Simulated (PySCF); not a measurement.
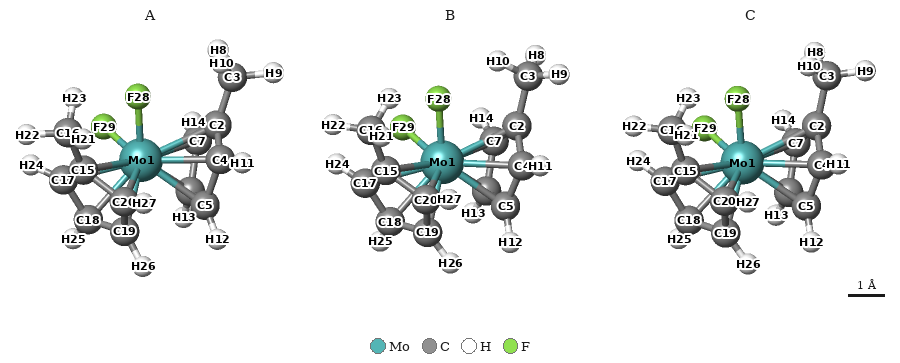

3 geometries from one relaxation of C12H14F2Mo, in shuffled order. A ball-and-stick model, seen from a free direction.

The start comes from GFN2-xTB. Its atoms were then displaced at random by about 0.03 Å.

Computed with PySCF, PBE0-D3(BJ)/def2-SVP geometry optimisation, gas phase. 

**Put them in the order of the run, from the start to the converged end.**

A, C, B. They are steps 0, 13, 30, at +182.9 kJ/mol, +1.45 kJ/mol relative to the last. Over 30 geometry steps the energy falls by 182.9 kJ/mol. The largest move after the best rigid fit is that of an H atom, 0.89 Å. Largest moves by element: H 0.89 Å, C 0.20 Å, Mo 0.12 Å, F 0.11 Å. Near-neighbour distances that change, for instance: C–Mo 2.439 → 2.304 Å, C–C 1.542 → 1.435 Å, C–H 1.005 → 1.088 Å, C–Mo 2.503 → 2.423 Å. Among the angles between lasting bonds that change: Mo–C–H 139.5° → 125.5°, Mo–C–H 136.5° → 124.9°, Mo–C–H 129.0° → 117.7°. Among other motions, torsion angles change about C–C by about 45°.

Time and hardware: the PBE0-D3(BJ)/def2-SVP geometry optimisation behind this (29 atoms in its input) took 17 min of wall time on 2 threads of Intel Xeon 6975P-C, with a peak memory of 2.8 GiB. The host was shared with other jobs.
